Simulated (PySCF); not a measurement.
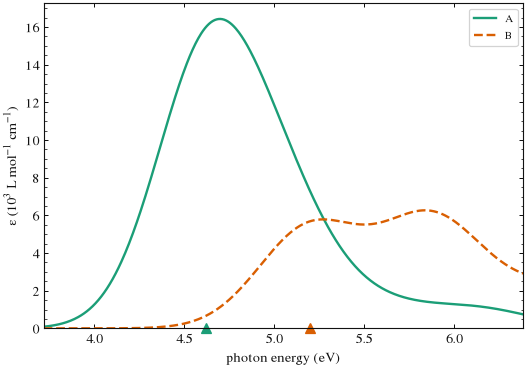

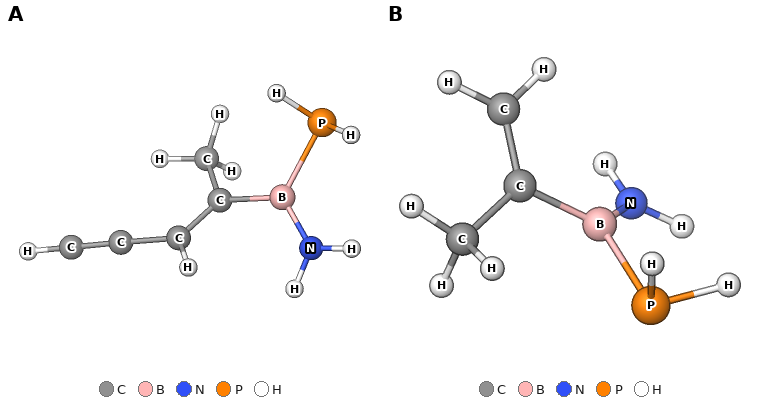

Related molecules: A is C₅H₉BNP, SMILES C#C/C=C(\C)B(N)P; B is C₃H₉BNP, SMILES C=C(C)B(N)P. Vertical TDDFT absorption, B3LYP/def2-SVPD with PySCF, at a GFN2-xTB geometry (no frequency check); Gaussians of 1/e half-width 0.40 eV, triangles mark S1, and the range ends where the computed states of one molecule run out.

How does the lowest singlet move?

Answer. A: 4.62 eV (f = 0.337, mainly HOMO → LUMO (75 %)); B: 5.20 eV (f = 0.131, mainly HOMO → LUMO (92 %)). From A to B it shifts 0.58 eV to the blue.

And the brightest state of each within the range drawn?

Answer. A: S1 at 4.62 eV, f = 0.34; B: S1 at 5.20 eV, f = 0.13.

Caveats, for all or some of the runs: core orbitals are frozen in the response; one conformer of a flexible molecule; states above the negative HOMO energy depend on the basis; the tight-binding geometry is rougher than a DFT one and adds to the error.

Time and hardware: of two timed runs behind this (TDDFT B3LYP/def2-SVPD; inputs of 15 to 17 atoms), the shorter took 49 s of wall time and the longer 90 s, on one thread of Arm Neoverse N1. The hosts were shared with other jobs.
